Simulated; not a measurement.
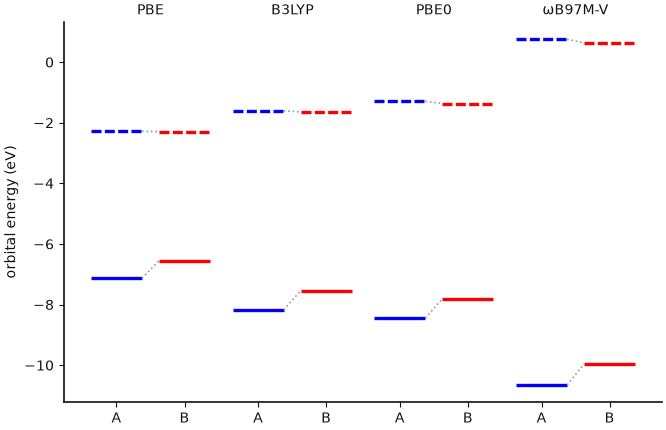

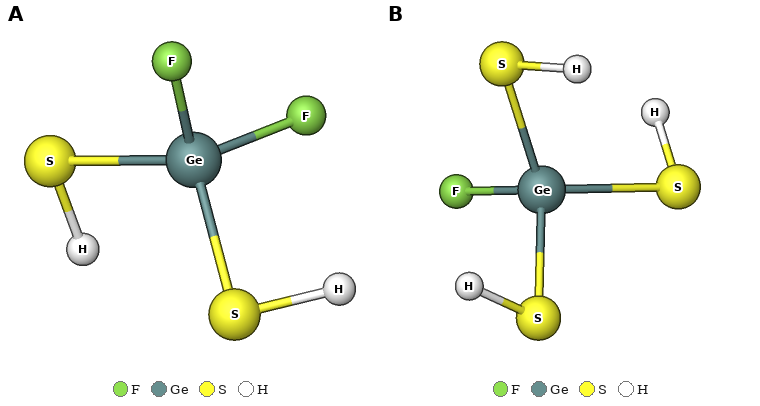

One change: A, GeH₂S₂F₂ (SMILES [F][Ge]([F])([SH])[SH]), becomes B, GeH₃S₃F (SMILES [F][Ge]([SH])([SH])[SH]). F on Ge is replaced by SH. HOMO (solid) and LUMO (dashed) computed in def2-TZVPP at PBE0-D4/def2-TZVP geometries, both minima by their frequencies, gas phase. Empty levels above zero depend strongly on the basis.

Question: What does the change do to HOMO and LUMO?

Answer: PBE: the HOMO rises by 0.58 eV, the LUMO hardly moves, and the separation goes from 4.85 to 4.26 eV. B3LYP: the HOMO rises by 0.63 eV, the LUMO falls by 0.04 eV, and the separation goes from 6.57 to 5.90 eV. PBE0: the HOMO rises by 0.64 eV, the LUMO falls by 0.07 eV, and the separation goes from 7.15 to 6.44 eV. ωB97M-V: the HOMO rises by 0.69 eV, the LUMO falls by 0.12 eV, and the separation goes from 11.41 to 10.59 eV.

Question: Do the functionals agree on the effect?

Answer: They agree on the direction for both levels; the HOMO shift lies between 0.58 and 0.69 eV and the LUMO shift between −0.12 and −0.01 eV, while the separations themselves differ by up to 6.6 eV between functionals.
